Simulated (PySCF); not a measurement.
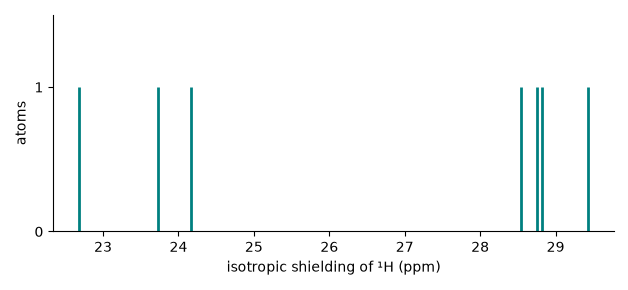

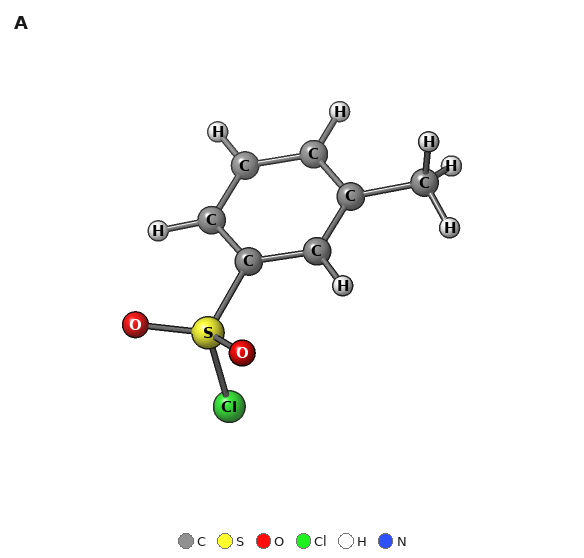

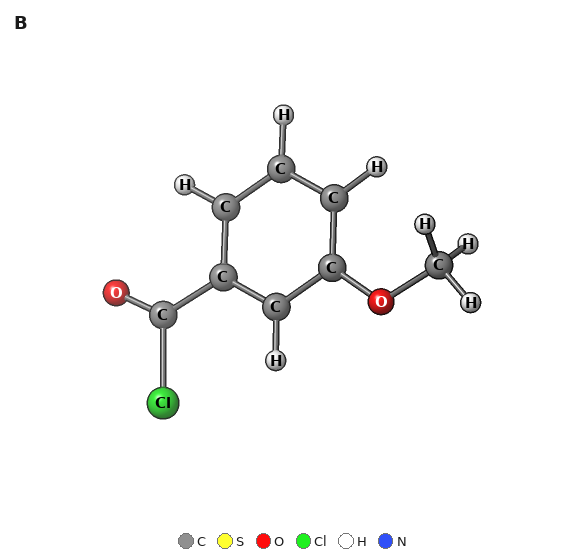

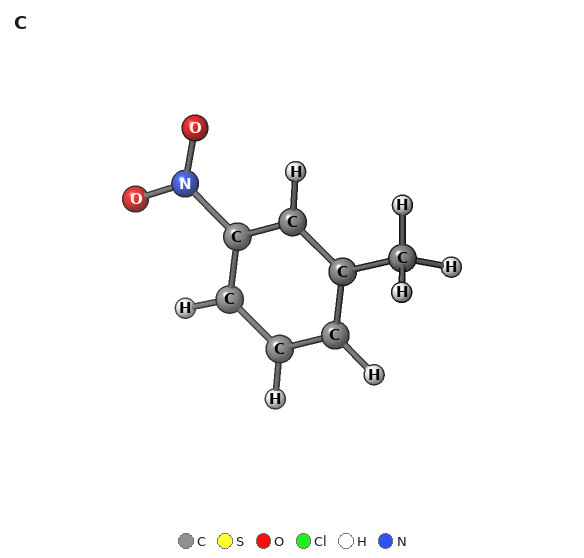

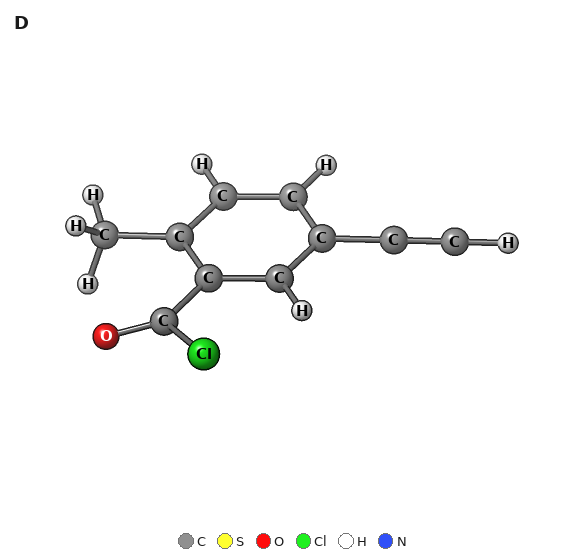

The sticks are computed shieldings of one of the molecules, for one fixed geometry (GFN2-xTB) without averaging over rotations. Low shielding means a high chemical shift. Method: GIAO PBE0/pcSseg-1 NMR shielding, non-relativistic, gas phase (PySCF 2.14.0).

### Which molecule gives this pattern?

D, `C#Cc1ccc(C)c(C(=O)Cl)c1`. Its 7 H atoms give lines at 22.68, 23.72, 24.16, 28.54, 28.76, 28.82, 29.43 ppm.

Cost: 4 timed runs behind this (PBE0/pcSseg-1 NMR shielding; inputs of 17 to 19 atoms) took 26 to 80 s of wall time each, on one thread of Arm Neoverse V1 or Arm Neoverse V2. The hosts were shared with other jobs.
